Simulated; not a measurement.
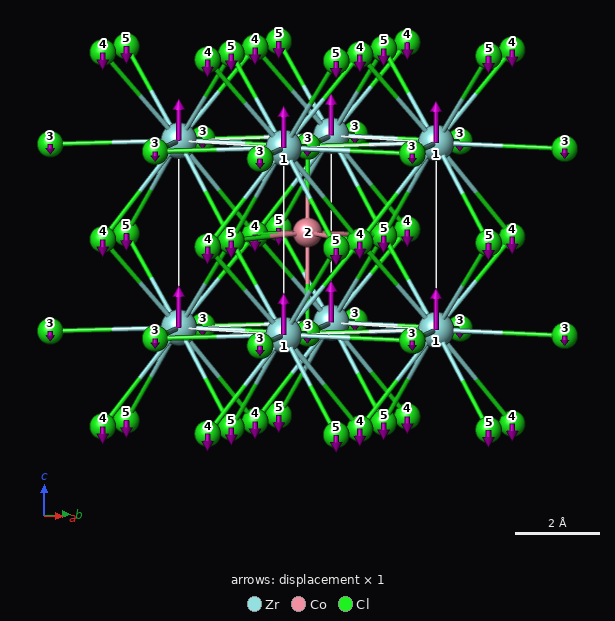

This is a relaxation of solid ZrCoCl$_{3}$ (built on the tetragonal perovskite type) (coarse preliminary run). The starting structure is drawn; purple arrows show the displacements (the part carried along by the change of the cell is left out), at their true length.

A ball-and-stick model of the cell of the calculation, seen from a free direction.

Case: tetragonal perovskite type (P4mm, No. 99).

The calculation used an electronic-structure code, DFT PBE, scalar-relativistic, plane waves, PAW. Set-up: plane-wave cutoff 420 eV; k-point mesh 4 × 4 × 4; occupations gaussian; smearing width 0.1 eV; collinear spin; cell and atoms relaxed; force threshold 0.04 eV/Å; at most 70 steps.

Q: What did the optimiser do to the structure, and how much energy did it gain?

A: The energy falls by 368 meV per atom in 11 accepted moves (14 points after the start). Largest force component: 2.1 eV/Å at the start, 0.018 eV/Å at the end. Pressure: 6.54 GPa at the start and 0.00 GPa at the end. The line search rejected the trial step at point 8 of the run, counted from 0. At 2 points the geometry stayed and the basis and grid were re-selected for the new cell (energy shift of 13.9 meV per atom at most each time). The atom that moves furthest relative to the cell is Zr1 (1.02 Å along +c). By element the largest moves are Zr 1.02 Å, Cl 0.43 Å, Co 0.09 Å. Cell: a = b 4.452 → 4.532 Å (+1.8 %), c 4.508 → 5.741 Å (+27.3 %). Volume +32.0 %. Some distances before and after: Zr1–Cl4 3.216 → 4.961 Å, Co2–Cl3 2.434 → 3.446 Å, Zr1–Cl4 (another image) 3.120 → 2.627 Å, Zr1–Cl3 3.150 → 3.504 Å. Near contacts open, among them: Co2–Cl3 (2.43 → 3.45 Å), Zr1–Cl4 (3.22 → 4.96 Å), Zr1–Cl5 (3.22 → 4.96 Å). Among the angles between lasting bonds that change: Cl4–Zr1–Cl4 91.0° → 119.3°, Zr1–Cl4–Zr1 91.0° → 119.3°, Co2–Cl4–Co2 173.0° → 145.7°. The space group stays P4mm (No. 99). The run took 3.9 min on 1 thread of Arm Neoverse V2, with other jobs on the host, peak memory 0.43 GiB.
